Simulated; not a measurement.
**Run report: NO$_{3}$ (charge −1), geometry relaxation**

NO$_{3}$ (nitrate), charge −1, SMILES O=[N+]([O-])[O-], computed with r2SCAN/cc-pVDZ, RKS.

The geometry comes from this level: PBE0-D4/def2-TZVPD. Figures and captions count atoms from 1; the log counts them from 0 in places.

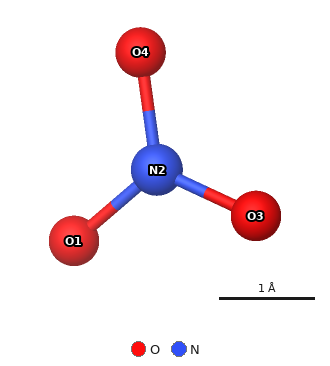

Fig. 1: The starting structure (ball-and-stick view, seen at a tilt; atoms are numbered from 1 in the order of the input).

**The input**
```yaml
basis:
  gaussian:
    orbitals: cc-pVDZ
crystal:
  periodic: [false, false, false]
  atoms:
    - {symbol: O, position_ang: [0.296520, 0.524040, 1.091530]}
    - {symbol: N, position_ang: [0.000000, 0.000000, -0.000000]}
    - {symbol: O, position_ang: [0.470440, -1.113360, -0.305120]}
    - {symbol: O, position_ang: [-0.766950, 0.589330, -0.786420]}
total_charge: -1
hamiltonian:
  xc: r2scan
accuracy: high
relax:
  f_tol: 0.002
```

Machine: 1 thread of Arm Neoverse V1, 24 GiB of memory available, shared host.

Launched with:
```bash
dft run in.yaml --threads 1 --pin off --max-ram 3480MiB --events-out events.jsonl --progress --plain --runs-dir runs
```

**Output**
```
The last accepted step is kept in runs//last_step.txt (removed where the run ends without a failure and the disk answers)
Functional definition: r2SCAN
  name "r2SCAN"
  parameter k0 = 0.174
  parameter k1 = 0.065
  parameter a1 = 4.9479
  exchange = r2scan_x(k0 = k0, k1 = k1, a1 = a1)
  correlation = r2scan_c
1227 factors; integrals over basis functions are off by at most 1.6e-9 eV
mean field evaluation 1: about -7619.5939 eV, gradient 6.1e1 eV
mean field evaluation 2: about -7602.4782 eV, gradient 1.2e2 eV
mean field evaluation 4: about -7625.7109 eV, gradient 1.1e0 eV
mean field evaluation 8: about -7625.7166 eV, gradient 6.2e-2 eV
mean field evaluation 16: about -7625.7166 eV, gradient 4.6e-7 eV
mean field -7625.71659045 eV, -280.2399158028 hartree, gradient 5.1e-8 eV, S^2 0.000000; 0 other end points of the search recorded, 0 dependent functions left out
the calculation of the forces begins
reference -7625.71659063 eV, -280.2399158094 hartree; 16, 16 occupied and 40, 40 virtual orbitals, 1227 factors
relax step   1: F+E_penalty+E_count = -7625.71659045 eV  Δ(F+E_penalty+E_count) = +0.000e0 eV  max|allowed force component| = 9.982e-1 eV/Å  Δτ_max = 0.0000 Å  (27 SCF iters, accepted)
these checks for a lower state are left out or cut short: starts, cluster_reference, orbital_swaps, neighbouring_geometries, increment
1227 factors; integrals over basis functions are off by at most 1.6e-9 eV
mean field -7625.73978749 eV, -280.2407682781 hartree, gradient 1.3e-8 eV, S^2 0.000000; 0 other end points of the search recorded, 0 dependent functions left out
the calculation of the forces begins
reference -7625.73978767 eV, -280.2407682848 hartree; 16, 16 occupied and 40, 40 virtual orbitals, 1227 factors
relax step   2: F+E_penalty+E_count = -7625.73978749 eV  Δ(F+E_penalty+E_count) = -2.320e-2 eV  max|allowed force component| = 3.121e-1 eV/Å  Δτ_max = 0.0106 Å  (36 SCF iters, accepted)
these checks for a lower state are left out or cut short: starts, cluster_reference, orbital_swaps, neighbouring_geometries, increment
1227 factors; integrals over basis functions are off by at most 1.6e-9 eV
mean field evaluation 32: about -7625.7424 eV, gradient 5.8e-2 eV
mean field -7625.74244550 eV, -280.2408659582 hartree, gradient 1.2e-8 eV, S^2 0.000000; 0 other end points of the search recorded, 0 dependent functions left out
the calculation of the forces begins
reference -7625.74244568 eV, -280.2408659649 hartree; 16, 16 occupied and 40, 40 virtual orbitals, 1227 factors
relax step   3: F+E_penalty+E_count = -7625.74244550 eV  Δ(F+E_penalty+E_count) = -2.658e-3 eV  max|allowed force component| = 2.065e-2 eV/Å  Δτ_max = 0.0049 Å  (37 SCF iters, accepted)
these checks for a lower state are left out or cut short: starts, cluster_reference, orbital_swaps, neighbouring_geometries, increment
1227 factors; integrals over basis functions are off by at most 1.6e-9 eV
mean field -7625.74246210 eV, -280.2408665683 hartree, gradient 1.4e-8 eV, S^2 0.000000; 0 other end points of the search recorded, 0 dependent functions left out
the calculation of the forces begins
reference -7625.74246228 eV, -280.2408665750 hartree; 16, 16 occupied and 40, 40 virtual orbitals, 1227 factors
relax step   4: F+E_penalty+E_count = -7625.74246210 eV  Δ(F+E_penalty+E_count) = -1.660e-5 eV  max|allowed force component| = 8.357e-4 eV/Å  Δτ_max = 0.0007 Å  (31 SCF iters, accepted)
1227 factors; integrals over basis functions are off by at most 1.6e-9 eV
mean field evaluation 64: about -7625.7425 eV, gradient 4.8e-6 eV
```

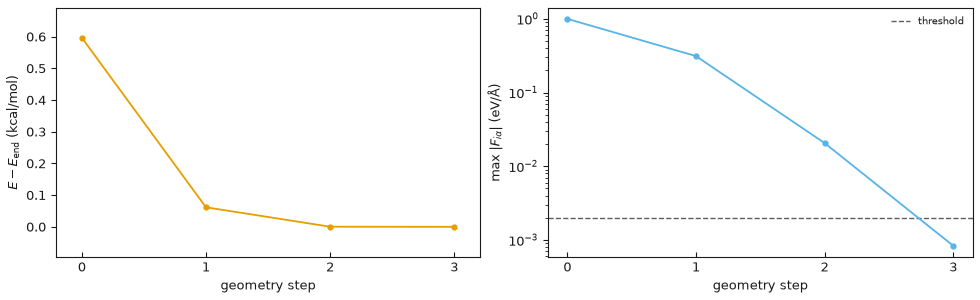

Fig. 2: Progress of the relaxation, step by step (the first geometry is step 0 here and step 1 in the log).

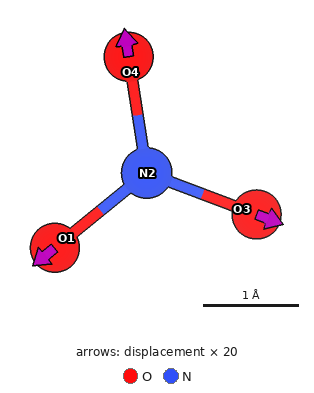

Fig. 3: The starting structure with the displacements as pink arrows, magnified 20 times (ball-and-stick view, seen on its broad side). The two geometries are laid on each other by the best rigid fit. The largest moves after the best rigid fit, 0.016 Å, are those of O1, O3 and O4. N stays in place. Distances before and after: N2–O3 1.247 → 1.262 Å. Over 3 geometry steps the energy falls by 0.60 kcal/mol. Largest force component: 1 eV/Å at the start, 0.00084 eV/Å at the end. (Atoms are counted from 1 in the order of the input.)

```
mean field -7625.74246210 eV, -280.2408665683 hartree, gradient 1.4e-8 eV, S^2 0.000000; 1 other end points of the search recorded, 0 dependent functions left out
the calculation of the forces begins
reference -7625.74246228 eV, -280.2408665750 hartree; 16, 16 occupied and 40, 40 virtual orbitals, 1227 factors
Total energy: -7625.74246228 eV, -280.2408665750 hartree
Atom 0 at     0.300269     0.530662     1.105328 Å, force    -0.000245    -0.000407    -0.000820 eV/Å
Atom 1 at     0.000001     0.000002    -0.000002 Å, force     0.000059     0.000029    -0.000027 eV/Å
Atom 2 at     0.476387    -1.127434    -0.308974 Å, force    -0.000377     0.000836     0.000240 eV/Å
Atom 3 at    -0.776647     0.596780    -0.796362 Å, force     0.000564    -0.000458     0.000607 eV/Å
Dipole moment:    -0.000002    -0.000000    -0.000000 e Å
```

**Trajectory as extended XYZ (Å, eV, eV/Å), 4 frames, from step=1 to step=4**
```
4
Properties=species:S:1:pos:R:3:forces:R:3 step=1 energy=-7625.71659
O     0.2965    0.5240    1.0915    0.2659   0.4698   0.9787
N     0.0000    0.0000    0.0000    0.0001   0.0001  -0.0001
O     0.4704   -1.1134   -0.3051    0.4218  -0.9982  -0.2735
O    -0.7670    0.5893   -0.7864   -0.6877   0.5284  -0.7051
4
Properties=species:S:1:pos:R:3:forces:R:3 step=2 energy=-7625.73979
O     0.2990    0.5285    1.1008    0.0836   0.1472   0.3060
N     0.0000    0.0000    0.0000   -0.0013  -0.0007   0.0006
O     0.4744   -1.1228   -0.3077    0.1324  -0.3121  -0.0858
O    -0.7735    0.5943   -0.7931   -0.2148   0.1656  -0.2209
4
Properties=species:S:1:pos:R:3:forces:R:3 step=3 energy=-7625.74244
O     0.3004    0.5307    1.1050   -0.0036   0.0020   0.0160
N    -0.0005   -0.0003    0.0003    0.0206   0.0118  -0.0113
O     0.4765   -1.1271   -0.3090   -0.0016  -0.0165   0.0003
O    -0.7763    0.5968   -0.7963   -0.0155   0.0027  -0.0051
4
Properties=species:S:1:pos:R:3:forces:R:3 step=4 energy=-7625.74246
O     0.3003    0.5307    1.1053   -0.0002  -0.0004  -0.0008
N     0.0000    0.0000    0.0000    0.0001   0.0000   0.0000
O     0.4764   -1.1274   -0.3090   -0.0004   0.0008   0.0002
O    -0.7766    0.5968   -0.7964    0.0006  -0.0005   0.0006
```

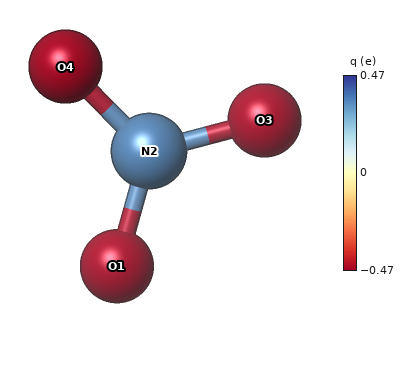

Fig. 4: Mulliken charges, as the colour of each atom (ball-and-stick view, seen on its broad side; atoms are numbered from 1 in the order of the input). By element: O −0.45 and N +0.34 e.

**Key numbers**

- outcome: converged
- total energy: −280.240867 hartree
- basis functions: 56
- largest force: 0.001 eV/Å
- SCF solution under orbital rotations: stable
- wall time: 27 s
- peak memory: 0.17 GiB
